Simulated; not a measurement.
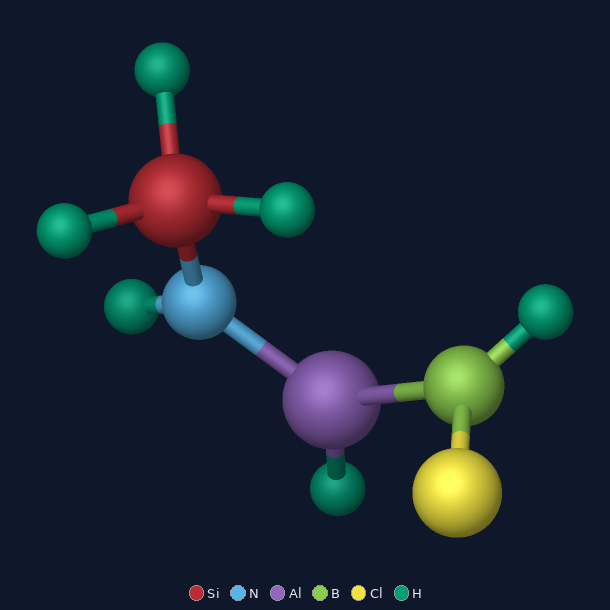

The picture shows the input geometry.

Input file:

```yaml
crystal:
  periodic: [false, false, false]
  atoms:
    - {symbol: Si, position_ang: [-1.090866, -0.524492, 1.237354]}
    - {symbol: N, position_ang: [0.358254, 0.406044, 1.186240]}
    - {symbol: Al, position_ang: [1.320516, 0.704350, -0.290911]}
    - {symbol: B, position_ang: [0.537948, -0.157456, -2.075720]}
    - {symbol: Cl, position_ang: [-0.454633, 0.837709, -3.126314]}
    - {symbol: H, position_ang: [-2.282781, 0.269476, 1.646520]}
    - {symbol: H, position_ang: [-1.308514, -1.026358, -0.150510]}
    - {symbol: H, position_ang: [-0.997896, -1.692666, 2.157057]}
    - {symbol: H, position_ang: [0.662004, 0.811579, 2.061488]}
    - {symbol: H, position_ang: [2.631029, 1.590493, -0.149226]}
    - {symbol: H, position_ang: [0.690140, -1.275479, -2.475376]}
basis:
  gaussian: {orbitals: def2-SVP}
hamiltonian: {xc: {name: revPBE}}
md: {timestep: 1 fs, n_steps: 30, ensemble: nvt_nose_hoover, temperature: 1000, initial_velocities: maxwell_boltzmann, seed: 237}
```

Command:

```sh
dft run in.yaml --threads 4 --pin off --events-out ev --progress --plain --max-ram 10444MiB
```

What the program printed (its end):

```
mean field -29245.75174170 eV, -1074.7615530251 hartree, gradient 2.5e-5 eV, S^2 0.000000; 1 other end points of the search recorded, 0 dependent functions left out
the calculation of the forces begins
reference -29245.75179776 eV, -1074.7615550852 hartree; 31, 31 occupied and 81, 81 virtual orbitals, 1258 factors
md step    30: t =    30.00 fs  T =   583.2 K  F+E_penalty+E_count = -29245.75174170 eV  E_kin = 0.678448 eV  conserved = -29245.09652616 eV  (30 SCF iters)
Total energy: -29245.75179776 eV, -1074.7615550852 hartree
Atom 0 at    -1.116238    -0.493086     1.071582 Å, force     0.866276    -0.138155     0.302114 eV/Å
Atom 1 at     0.372305     0.462866     1.199301 Å, force     0.669476     0.248867     0.983385 eV/Å
Atom 2 at     1.335680     0.733193    -0.389296 Å, force    -0.268643     0.084154     1.249143 eV/Å
Atom 3 at     0.626923    -0.395620    -2.013984 Å, force     0.246837    -0.059302    -1.316673 eV/Å
Atom 4 at    -0.483428     0.836083    -2.914494 Å, force     0.694551    -1.161092     0.272504 eV/Å
Atom 5 at    -2.391484     0.197263     1.346091 Å, force    -0.461236     0.347323     0.391825 eV/Å
Atom 6 at    -1.225364    -0.689065    -0.417805 Å, force     0.078215    -0.503107    -0.124307 eV/Å
Atom 7 at    -1.047664    -1.766283     1.932792 Å, force    -0.132973     0.272413    -0.408030 eV/Å
Atom 8 at     0.716141     0.720794     2.191791 Å, force    -0.652713    -0.301819    -1.873736 eV/Å
Atom 9 at     2.465491     1.886970    -0.415435 Å, force    -0.037620    -0.147166    -0.002595 eV/Å
Atom 10 at     1.041125    -1.498028    -2.588210 Å, force    -1.002170     1.357885     0.526370 eV/Å
Dipole moment:     0.128355    -0.110818     0.264965 e Å
```

Self-consistency was reached.

Run time: the run behind this (11 atoms in its input) took 36 s on 4 threads of Arm Neoverse V2. The host was shared with other jobs. The program was a development build.
